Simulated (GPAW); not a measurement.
# A Pt chain with a Ni atom bridging one bond: relaxation, then transmission at several levels, part 2 of 3

Aim: the conductance of a Pt chain with a Ni atom bridging one bond after relaxation, and whether geometry, basis or functional moves it most.

GPAW 26.7.0; GPAW LCAO, PAW setups; relaxation of the junction within the symmetry of its start, lead ends held (the session's first sound run).

So far, junction conductance per cell (G₀): step 3 (double-zeta polarised basis) 1.60.

### 4. GPAW, szp: basis = "szp(dzp)"

Level of this step: GPAW LCAO, PAW setups; Landauer transmission from Green's functions with principal layers (ASE), zero bias (GPAW).

The second zeta is dropped, the polarisation orbitals stay.

run.py

```python
import json
import numpy as np
from ase import Atoms
from ase.transport.calculators import TransportCalculator
from gpaw import GPAW, FermiDirac
from gpaw.lcao.tools import get_lcao_hamiltonian
from scipy.linalg import eigh

# The junction with lead layers at both ends, along the third cell vector
device = Atoms(
    ['Pt', 'Pt', 'Pt', 'Pt', 'Pt', 'Pt', 'Pt', 'Pt', 'Ni', 'Pt', 'Pt', 'Pt', 'Pt', 'Pt', 'Pt', 'Pt', 'Pt'],
    positions=[
        [4.50000, 4.50000, 1.20000],
        [4.50000, 4.50000, 3.60000],
        [4.50000, 4.50000, 6.00000],
        [4.50000, 4.50000, 8.40000],
        [4.50000, 4.50000, 10.80000],
        [4.50000, 4.50000, 13.20000],
        [4.50000, 4.50000, 15.60000],
        [3.52736, 4.50000, 17.89435],
        [5.38290, 4.50000, 19.30000],
        [3.52736, 4.50000, 20.70565],
        [4.50000, 4.50000, 23.00000],
        [4.50000, 4.50000, 25.40000],
        [4.50000, 4.50000, 27.80000],
        [4.50000, 4.50000, 30.20000],
        [4.50000, 4.50000, 32.60000],
        [4.50000, 4.50000, 35.00000],
        [4.50000, 4.50000, 37.40000]],
    cell=[[9.0, 0.0, 0.0], [0.0, 9.0, 0.0], [0.0, 0.0, 38.6]],
    pbc=True,
    magmoms=[0.0, 0.0, 0.0, 0.0, 0.0, 0.0, 0.0, 0.0, 1.0, 0.0, 0.0, 0.0, 0.0, 0.0, 0.0, 0.0, 0.0])

# One principal layer of the lead: the first 5 atoms of the device
lead = Atoms(
    ['Pt', 'Pt', 'Pt', 'Pt', 'Pt'],
    positions=[
        [4.50000, 4.50000, 1.20000],
        [4.50000, 4.50000, 3.60000],
        [4.50000, 4.50000, 6.00000],
        [4.50000, 4.50000, 8.40000],
        [4.50000, 4.50000, 10.80000]],
    cell=[[9.0, 0.0, 0.0], [0.0, 9.0, 0.0], [0.0, 0.0, 12.0]],
    pbc=True,
    magmoms=[0.0, 0.0, 0.0, 0.0, 0.0])

settings = dict(mode='lcao', basis='szp(dzp)', xc='PBE', h=0.18,
                occupations=FermiDirac(0.1), maxiter=250,
                mixer=dict(beta=0.05, nmaxold=8, weight=100.0),
                convergence=dict(density=0.0001))
energies = np.arange(-2, 2 + 1e-9, 0.025)
eta = 0.0001
n1, n2 = 1, 1
# k and -k transmit alike, so half of the mesh across the current serves
mesh = [(i, j) for i in range(n1) for j in range(n2) if (i, j) <= (-i % n1, -j % n2)]
weights = np.array([1 if (i, j) == (-i % n1, -j % n2) else 2 for i, j in mesh]) / (n1 * n2)

# [... helper functions left out ...]
fermi_lead = ground_state(lead, (1, 1, 10), 'lead.txt')
fermi_device = ground_state(device, (1, 1, 2), 'device.txt')
# [... loop over the mesh left out, but for ...]
        # Shift the lead onto the potential of the device's first layer
        shift = ((H[:, 0, 0] - H0[:, 0, 0]) / S0[0, 0]).real.mean()
# [...]
kT = 8.617333e-5 * 300
bias = [0.1, 0.2, 0.5, 1.0, 1.5, 2.0]
# [... integrals and printing left out ...]
```

On the command line:

```bash
$ OMP_NUM_THREADS=1 OPENBLAS_NUM_THREADS=1 python run.py
```

What it wrote:

```text
basis functions: device 255, principal layer 75
Fermi level: lead -4.6628 eV, device -4.3917 eV; lead shifted by 0.0016 eV
largest coupling past the next layer 8.13e-06 eV, largest misfit of the first layer 0.239 eV
  E-E_F (eV)   T up        T down      [channel counts left out]
    -2.000    1.9891e+00  1.7712e+00
    -1.975    2.0102e+00  1.7227e+00
    -1.950    2.0301e+00  1.6778e+00
    -1.925    2.0492e+00  1.6374e+00
    -1.900    2.0677e+00  1.6022e+00
    -1.875    2.0862e+00  1.5728e+00
    -1.850    2.1053e+00  1.5496e+00
    -1.825    2.1262e+00  1.5325e+00
    -1.800    2.1506e+00  1.5214e+00
    -1.775    2.1822e+00  1.5157e+00
    -1.750    2.2287e+00  1.5148e+00
    -1.725    2.3079e+00  1.5176e+00
    -1.700    2.3640e+00  1.5234e+00
    -1.675    1.4448e+00  1.5313e+00
    -1.650    1.7570e+00  1.5404e+00
    -1.625    1.8761e+00  1.5502e+00
[...]
1.825    9.8082e-01  9.8711e-01
     1.850    9.7958e-01  9.8590e-01
     1.875    9.7833e-01  9.8467e-01
     1.900    9.7707e-01  9.8343e-01
     1.925    9.7581e-01  9.8218e-01
     1.950    9.7456e-01  9.8092e-01
     1.975    9.7330e-01  9.7966e-01
     2.000    9.7205e-01  9.7840e-01
conductance at 300 K: 1.5983 G0 a cell; thermopower 11.49 uV/K
current from the zero-bias T(E) at 0.1 V: 12.447 uA
current from the zero-bias T(E) at 0.2 V: 25.102 uA
current from the zero-bias T(E) at 0.5 V: 63.698 uA
current from the zero-bias T(E) at 1.0 V: 133.85 uA
current from the zero-bias T(E) at 1.5 V: 196.4 uA
current from the zero-bias T(E) at 2.0 V: 261.8 uA
```

Run time: 9.9 min. Hardware: 1 thread of Arm Neoverse V1, shared host; peak memory 2.6 GiB.

This step gave:

- junction conductance per cell: 1.598 G₀
- thermopower: 11.49 μV/K
- largest coupling past the next principal layer: 8.13e-6 eV
- largest misfit of the first principal layer: 0.2391 eV
- shift that aligns the lead: 0.001560 eV
- basis functions of the junction: 255
- basis functions of a principal layer: 75
- transmission, spin up: 1.692
- transmission, spin down: 1.161

Each spin. Table of transmission, zone mean by energy, zero at the Fermi level:

| energy (eV) | T up | T down |
| --- | --- | --- |
| -2.000 | 1.99 | 1.77 |
| -1.800 | 2.15 | 1.52 |
| -1.600 | 1.92 | 1.56 |
| -1.450 | 2.52 | 2.56 |
| -1.400 | 1.84 | 1.95 |
| -1.200 | 2.56 | 2.33 |
| -1.050 | 2.67 | 2.22 |
| -1.000 | 2.45 | 2.31 |
| -0.800 | 2.50 | 2.52 |
| -0.675 | 2.58 | 2.61 |
| -0.600 | 2.47 | 2.48 |
| -0.425 | 2.67 | 2.46 |
| -0.400 | 2.63 | 2.41 |
| -0.200 | 2.00 | 1.61 |
| 0.000 | 1.69 | 1.16 |
| 0.200 | 1.26 | 1.64 |
| 0.400 | 1.06 | 1.38 |
| 0.600 | 0.890 | 0.497 |
| 0.800 | 0.932 | 0.768 |
| 1.000 | 0.985 | 0.925 |
| 1.200 | 0.998 | 0.977 |
| 1.400 | 0.998 | 0.999 |
| 1.600 | 0.991 | 0.996 |
| 1.800 | 0.982 | 0.988 |
| 2.000 | 0.972 | 0.978 |

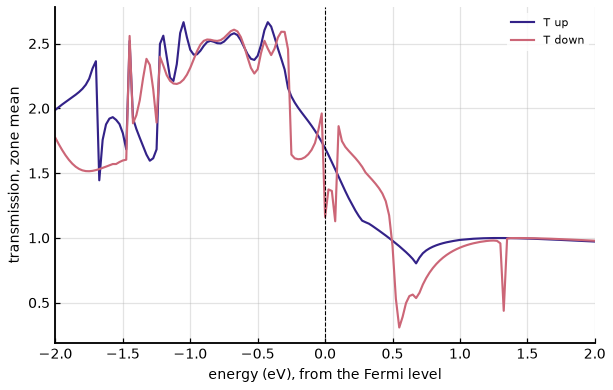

Transmission, zone mean, plotted against energy.

Not self-consistent under bias; the bias window is split evenly. Current through one cell, from the zero-bias transmission against bias:

| bias (V) | current through one cell, from the zero-bias transmission (μA) |
| --- | --- |
| 0.100 | 12.4 |
| 0.200 | 25.1 |
| 0.500 | 63.7 |
| 1.000 | 134 |
| 1.500 | 196 |
| 2.000 | 262 |

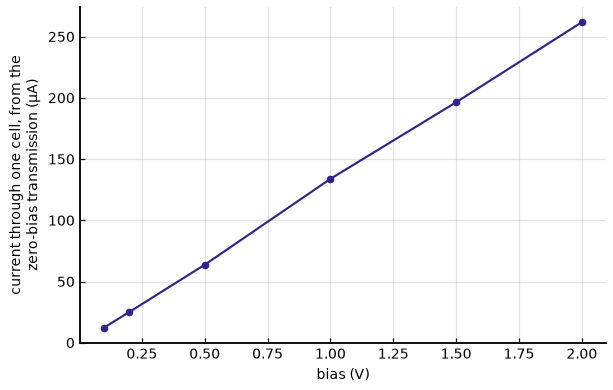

Current through one cell, from the zero-bias transmission against bias.

Table of transmission of the three most open eigenchannels by energy, zero at the Fermi level:

| energy (eV) | channel 1 up | channel 2 up | channel 3 up | channel 1 down | channel 2 down | channel 3 down |
| --- | --- | --- | --- | --- | --- | --- |
| -2.0000 | 0.997 | 0.668 | 0.324 | 0.971 | 0.614 | 0.186 |
| -1.7500 | 0.995 | 0.803 | 0.430 | 0.865 | 0.634 | 0.0151 |
| -1.5000 | 0.859 | 0.542 | 0.406 | 0.730 | 0.678 | 0.189 |
| -1.2500 | 0.577 | 0.550 | 0.496 | 0.855 | 0.453 | 0.433 |
| -1.0000 | 0.991 | 0.674 | 0.568 | 0.997 | 0.537 | 0.432 |
| -0.7500 | 0.996 | 0.685 | 0.586 | 0.983 | 0.632 | 0.553 |
| -0.5000 | 0.985 | 0.706 | 0.535 | 0.907 | 0.740 | 0.404 |
| -0.2500 | 0.946 | 0.654 | 0.440 | 0.850 | 0.713 | 0.0432 |
| 0.0000 | 0.909 | 0.424 | 0.332 | 0.944 | 0.138 | 0.0407 |
| 0.2500 | 0.860 | 0.249 | 0.0459 | 0.996 | 0.534 | 0.0308 |
| 0.5000 | 0.859 | 0.106 | 0.0138 | 0.678 | 0.259 | 0.00150 |
| 0.7500 | 0.903 | 1.3e-7 | 7.0e-11 | 0.691 | 1.3e-7 | 1.1e-10 |
| 1.0000 | 0.985 | 1.6e-7 | 3.5e-10 | 0.925 | 1.3e-7 | 0 |
| 1.2500 | 0.999 | 1.3e-7 | 0 | 0.980 | 1.3e-7 | 0 |
| 1.5000 | 0.995 | 1.3e-7 | 0 | 0.998 | 1.3e-7 | 0 |
| 1.7500 | 0.985 | 1.3e-7 | 0 | 0.991 | 1.4e-7 | 0 |
| 2.0000 | 0.972 | 1.4e-7 | 0 | 0.978 | 1.4e-7 | 0 |

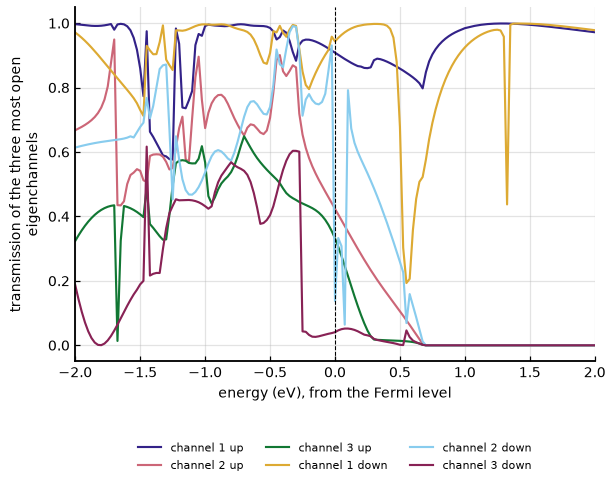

Transmission of the three most open eigenchannels against energy.

Site moment by atom:

| atom | site moment (μB) |
| --- | --- |
| Pt1 | 0.00 |
| Pt2 | 0.01 |
| Pt3 | 0.01 |
| Pt4 | -0.02 |
| Pt5 | -0.03 |
| Pt6 | 0.02 |
| Pt7 | 0.11 |
| Pt8 | 0.32 |
| Ni9 | 1.34 |
| Pt10 | 0.32 |
| Pt11 | 0.11 |
| Pt12 | 0.02 |
| Pt13 | -0.03 |
| Pt14 | -0.02 |
| Pt15 | 0.01 |
| Pt16 | 0.01 |
| Pt17 | 0.00 |

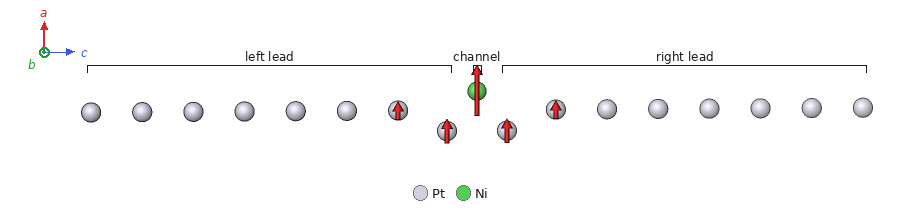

Site moment as arrows, the longest 1.34 μB. Up and down stand for the sign. Arrows give size and sign along the axis of quantisation, drawn up and down the page. Each arrow also spans its atom, so small moments look longer than they are.

The conductance, 1.60 G₀, lies 0.3 % below that of the dzp run.

### 5. Minimal basis

One function for each valence shell of the setup, as for a first survey of a large system.

run.py, as its differences from that of step 4:

```diff
@@ -46,3 +46,3 @@
 
-settings = dict(mode='lcao', basis='szp(dzp)', xc='PBE', h=0.18,
+settings = dict(mode='lcao', basis='sz(dzp)', xc='PBE', h=0.18,
                 occupations=FermiDirac(0.1), maxiter=250,
```

What it wrote:

```text
basis functions: device 204, principal layer 60
Fermi level: lead -4.6766 eV, device -4.4021 eV; lead shifted by 0.0027 eV
largest coupling past the next layer 8.11e-06 eV, largest misfit of the first layer 0.083 eV
  E-E_F (eV)   T up        T down      [channel counts left out]
    -2.000    2.0470e+00  1.7131e+00
    -1.975    2.0675e+00  1.6716e+00
    -1.950    2.0876e+00  1.6337e+00
[...]
1.975    9.6933e-01  9.7553e-01
     2.000    9.6826e-01  9.7432e-01
conductance at 300 K: 1.5991 G0 a cell; thermopower 9.935 uV/K
current from the zero-bias T(E) at 0.1 V: 12.41 uA
current from the zero-bias T(E) at 0.2 V: 24.95 uA
current from the zero-bias T(E) at 0.5 V: 63.177 uA
current from the zero-bias T(E) at 1.0 V: 132.92 uA
current from the zero-bias T(E) at 1.5 V: 194.49 uA
current from the zero-bias T(E) at 2.0 V: 259.53 uA
```

Run time: 11 min. Hardware: 1 thread; peak memory 2.5 GiB.

This step gave:

| Quantity | Value |
| --- | --- |
| junction conductance per cell | 1.599 G₀ |
| thermopower | 9.935 μV/K |
| largest coupling past the next principal layer | 8.11e-6 eV |
| largest misfit of the first principal layer | 0.08293 eV |
| shift that aligns the lead | 0.002655 eV |
| basis functions of the junction | 204 |
| basis functions of a principal layer | 60 |
| transmission, spin up | 1.653 |
| transmission, spin down | 1.526 |

Each spin. Table of transmission, zone mean by energy, zero at the Fermi level:

| energy (eV) | T up | T down |
| --- | --- | --- |
| -2.0000 | 2.05 | 1.71 |
| -1.7500 | 2.34 | 1.51 |
| -1.6000 | 1.93 | 1.56 |
| -1.5000 | 1.37 | 1.44 |
| -1.3250 | 1.82 | 2.33 |
| -1.2500 | 1.22 | 1.84 |
| -1.0750 | 2.67 | 2.16 |
| -1.0000 | 2.46 | 2.26 |
| -0.7500 | 2.44 | 2.51 |
| -0.5000 | 2.31 | 2.27 |
| -0.4000 | 2.58 | 2.43 |
| -0.3000 | 2.27 | 2.63 |
| -0.2500 | 2.06 | 1.68 |
| 0.0000 | 1.65 | 1.53 |
| 0.2500 | 1.15 | 1.57 |
| 0.5000 | 0.971 | 1.12 |
| 0.7500 | 0.927 | 0.687 |
| 1.0000 | 0.992 | 0.936 |
| 1.2500 | 0.999 | 0.987 |
| 1.5000 | 0.992 | 0.997 |
| 1.7500 | 0.980 | 0.987 |
| 2.0000 | 0.968 | 0.974 |

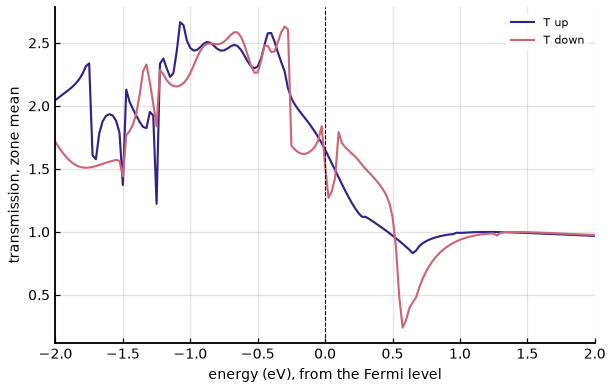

Transmission, zone mean, plotted against energy.

The conductance, 1.60 G₀, lies 0.3 % below that of the dzp run.

### 6. RPBE in the dzp basis: xc = "RPBE"

Back in the dzp basis, the functional changes from PBE to RPBE, to set the spread between functionals beside that between bases.

run.py, as its differences from that of step 5:

```diff
@@ -46,3 +46,3 @@
 
-settings = dict(mode='lcao', basis='sz(dzp)', xc='PBE', h=0.18,
+settings = dict(mode='lcao', basis='dzp', xc='RPBE', h=0.18,
                 occupations=FermiDirac(0.1), maxiter=250,
```

What it wrote:

```text
basis functions: device 459, principal layer 135
Fermi level: lead -4.4322 eV, device -4.2137 eV; lead shifted by 0.0005 eV
largest coupling past the next layer 8.00e-06 eV, largest misfit of the first layer 0.242 eV
  E-E_F (eV)   T up        T down      [channel counts left out]
    -2.000    1.8745e+00  1.9252e+00
    -1.975    1.8969e+00  1.8678e+00
    -1.950    1.9179e+00  1.8121e+00
[...]
1.975    9.7234e-01  9.7834e-01
     2.000    9.7087e-01  9.7705e-01
conductance at 300 K: 1.563 G0 a cell; thermopower 3.763 uV/K
current from the zero-bias T(E) at 0.1 V: 12.229 uA
current from the zero-bias T(E) at 0.2 V: 25.036 uA
current from the zero-bias T(E) at 0.5 V: 64.364 uA
current from the zero-bias T(E) at 1.0 V: 135.88 uA
current from the zero-bias T(E) at 1.5 V: 199.26 uA
current from the zero-bias T(E) at 2.0 V: 265.14 uA
```

Elapsed: 18 min, on 1 thread; peak memory 2.7 GiB.

Numbers from this step:

| Item | Value |
| --- | --- |
| junction conductance per cell | 1.563 G₀ |
| thermopower | 3.763 μV/K |
| largest coupling past the next principal layer | 8.00e-6 eV |
| largest misfit of the first principal layer | 0.2424 eV |
| shift that aligns the lead | 4.82e-4 eV |
| basis functions of the junction | 459 |
| basis functions of a principal layer | 135 |
| transmission, spin up | 1.714 |
| transmission, spin down | 1.411 |

The conductance, 1.56 G₀, lies 2.5 % below that of the dzp run.

### 7. The structure as built: geometry = "as built"

The dzp basis with PBE on the structure as first built shows what the relaxation was worth.

run.py, as its differences from that of step 6:

```diff
@@ -19,5 +19,5 @@
         [4.50000, 4.50000, 15.60000],
-        [3.52736, 4.50000, 17.89435],
-        [5.38290, 4.50000, 19.30000],
-        [3.52736, 4.50000, 20.70565],
+        [4.50000, 4.50000, 18.00000],
+        [6.33239, 4.50000, 19.30000],
+        [4.50000, 4.50000, 20.60000],
         [4.50000, 4.50000, 23.00000],
@@ -46,3 +46,3 @@
 
-settings = dict(mode='lcao', basis='dzp', xc='RPBE', h=0.18,
+settings = dict(mode='lcao', basis='dzp', xc='PBE', h=0.18,
                 occupations=FermiDirac(0.1), maxiter=250,
```

What it wrote:

```text
basis functions: device 459, principal layer 135
Fermi level: lead -4.5366 eV, device -4.3304 eV; lead shifted by -0.0049 eV
largest coupling past the next layer 8.09e-06 eV, largest misfit of the first layer 0.068 eV
  E-E_F (eV)   T up        T down      [channel counts left out]
    -2.000    2.1528e+00  2.5291e+00
    -1.975    2.1956e+00  2.4632e+00
    -1.950    2.2358e+00  2.3852e+00
[...]
1.975    9.7753e-01  9.4564e-01
     2.000    9.7984e-01  9.5387e-01
conductance at 300 K: 2.1398 G0 a cell; thermopower -7.74 uV/K
current from the zero-bias T(E) at 0.1 V: 16.733 uA
current from the zero-bias T(E) at 0.2 V: 34.071 uA
current from the zero-bias T(E) at 0.5 V: 88.888 uA
current from the zero-bias T(E) at 1.0 V: 188.05 uA
current from the zero-bias T(E) at 1.5 V: 282.09 uA
current from the zero-bias T(E) at 2.0 V: 362.21 uA
```

Elapsed: 14 min, on 1 thread; peak memory 2.7 GiB.

This step gave:

| Item | Value |
| --- | --- |
| junction conductance per cell | 2.140 G₀ |
| thermopower | -7.740 μV/K |
| largest coupling past the next principal layer | 8.09e-6 eV |
| largest misfit of the first principal layer | 0.06814 eV |
| shift that aligns the lead | -0.004867 eV |
| transmission, spin up | 2.856 |
| transmission, spin down | 1.312 |

Each spin. Transmission, zone mean against energy, zero at the Fermi level:

| energy (eV) | T up | T down |
| --- | --- | --- |
| -2.000 | 2.15 | 2.53 |
| -1.800 | 2.43 | 1.95 |
| -1.600 | 2.54 | 2.72 |
| -1.575 | 3.43 | 3.86 |
| -1.400 | 2.99 | 3.16 |
| -1.200 | 3.05 | 3.43 |
| -1.000 | 3.00 | 3.54 |
| -0.800 | 2.76 | 3.42 |
| -0.600 | 2.89 | 3.06 |
| -0.400 | 2.99 | 2.78 |
| -0.200 | 2.92 | 1.79 |
| 0.000 | 2.86 | 1.31 |
| 0.075 | 2.81 | 2.25 |
| 0.200 | 2.72 | 2.14 |
| 0.400 | 2.55 | 2.10 |
| 0.600 | 2.17 | 2.08 |
| 0.800 | 0.989 | 0.975 |
| 1.000 | 0.963 | 0.986 |
| 1.200 | 0.842 | 0.970 |
| 1.400 | 0.00260 | 0.895 |
| 1.600 | 0.809 | 0.206 |
| 1.800 | 0.948 | 0.773 |
| 2.000 | 0.980 | 0.954 |

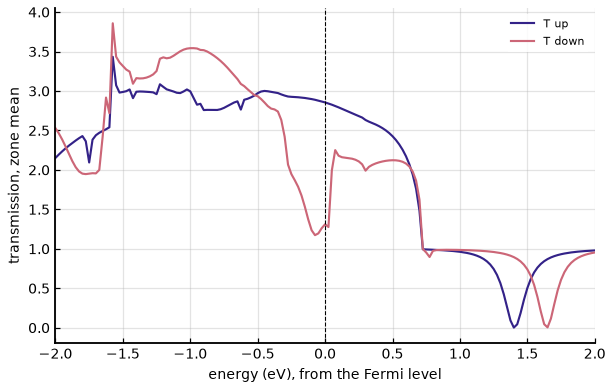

Transmission, zone mean, plotted against energy.

The conductance, 2.14 G₀, lies 33 % above that of the dzp run.

### 8. All levels side by side

Times are for 1 thread of Arm Neoverse V1, shared host. The series side by side:

| no. | run | junction conductance per cell (G₀) | time | memory (GiB) |
| --- | --- | --- | --- | --- |
| 1 | dzp | 1.603 | 20 min | 2.7 |
| 2 | szp | 1.598 | 9.9 min | 2.6 |
| 3 | sz | 1.599 | 11 min | 2.5 |
| 4 | dzp RPBE | 1.563 | 18 min | 2.7 |
| 5 | asbuilt | 2.140 | 14 min | 2.7 |

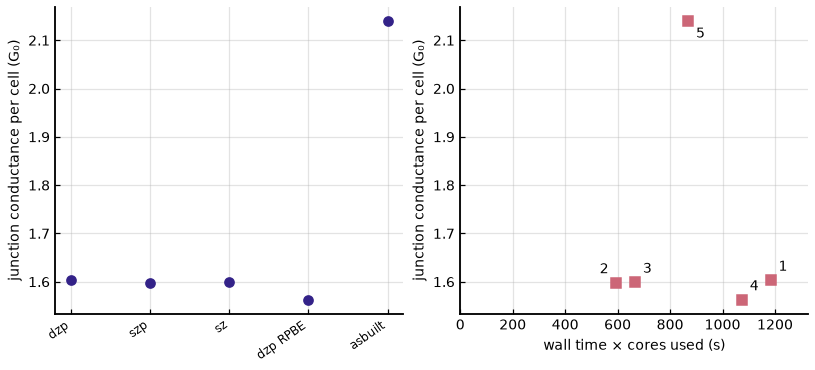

The series as plots; the last panel sets the first result against cost, with the runs numbered as in the table.

(Continued in part 3 of 3.)

[Logs are printed without paths, hosts, clocks, repeated set-up lines and the standing remarks that a program may print on its own settings, such as how far it seeks lower states.]

[Hosts, paths, dates, database ids (printed as entryN), source tags and the programs' standing remarks are cut or masked in the printed files.]
